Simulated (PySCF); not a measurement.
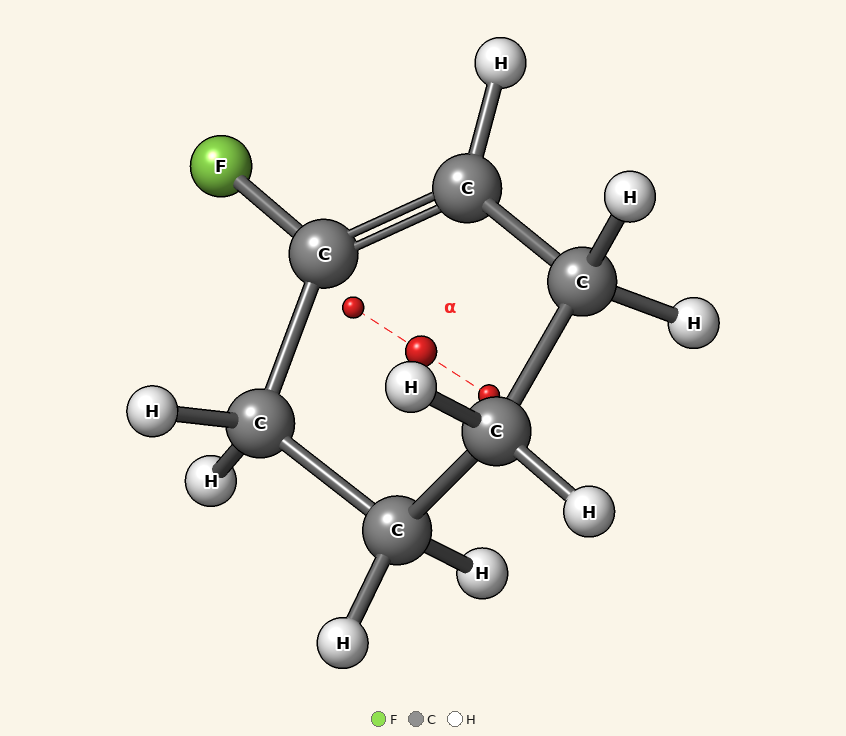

The small points mark where nucleus-independent chemical shifts (NICS) were computed: at the centre of each lettered ring and 1 Å above and below it. Computed geometry: PBE0-D3(BJ)/def2-SVP optimisation. No frequency run is at hand to confirm it as a minimum. Level of theory: GIAO KT2/pcSseg-1 NMR shielding, non-relativistic, gas phase (PySCF 2.14.0).

Give NICS(0), NICS(1) and the out-of-plane component NICS(1)zz for each ring (means of the two sides).

```csv
ring,members,NICS(0),NICS(1),NICS(1)zz
α,C6,−2.5,−2.3,1.7
```

Values in ppm.

**What do the values say about the ring currents?**

Ring α: weak, as in a non-aromatic ring. NICS is one index among several.

Timing: the KT2/pcSseg-1 NMR shielding run behind this (16 atoms in its input) took 49 s of wall time on one thread (processor not recorded).
